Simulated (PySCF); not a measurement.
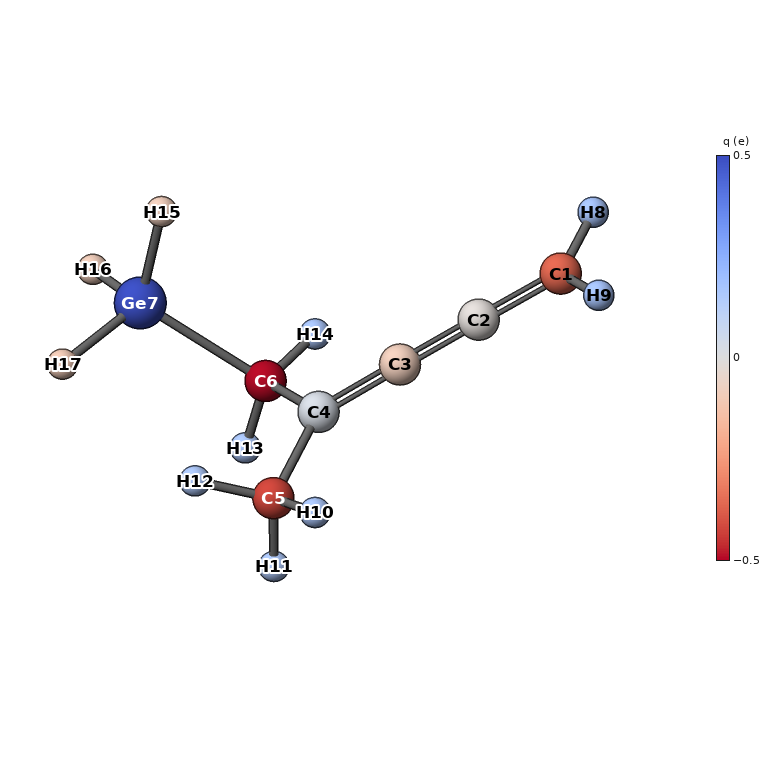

Atoms are coloured by their IAO charges. Computed geometry: GFN2-xTB optimisation. No frequency run is at hand to confirm it as a minimum. Method: PBE0/pcSseg-1, gas phase (PySCF 2.14.0).

Give the IAO charges atom by atom.

```tsv
atom	value (e)
C1	−0.36
C2	−0.02
C3	−0.08
C4	0.03
C5	−0.42
C6	−0.49
Ge7	0.48
H8	0.17
H9	0.17
H10	0.16
H11	0.15
H12	0.15
H13	0.15
H14	0.16
H15	−0.08
H16	−0.09
H17	−0.09
```

The geometry is semi-empirical. Around Ge such bond lengths and angles can be off by a tenth of an ångström or more and by several degrees, and values that hang on the shape move with them.

The PBE0/pcSseg-1 NMR shielding run behind this (17 atoms in its input) needed 78 s of wall time on one thread of Arm Neoverse N1, with a peak memory of 0.99 GiB. The host was shared, so the time is rough.
